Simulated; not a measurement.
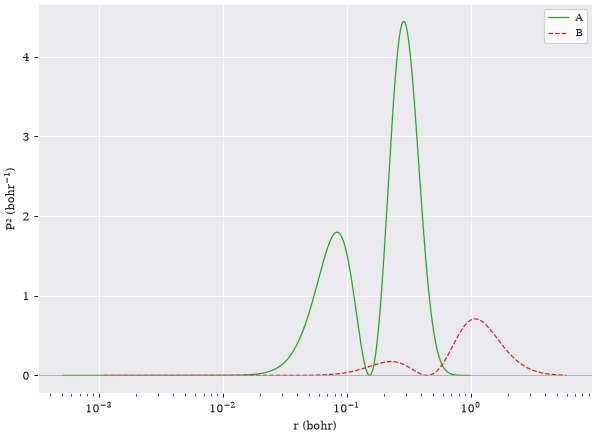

Two nuclei with the same 46 electrons, [Kr] 4d10, were computed: Bk⁵¹⁺; Pd. Theory: non-relativistic Kohn-Sham, exchange-only B88, spin-polarised, spherical densities, point nucleus (computed with the in-house radial solver).

The plot shows P² of the 4d up orbital in both runs.

Assign A and B.

Answer. A is Bk⁵¹⁺ (⟨r⟩ = 0.299 bohr, eigenvalue −3054 eV); B is Pd (⟨r⟩ = 1.59 bohr, eigenvalue −3.32 eV). The larger nuclear charge pulls the orbital in.

Cost: of two timed runs behind this, the shorter took 0.28 s of wall time and the longer 0.36 s, on one thread (processor not recorded).
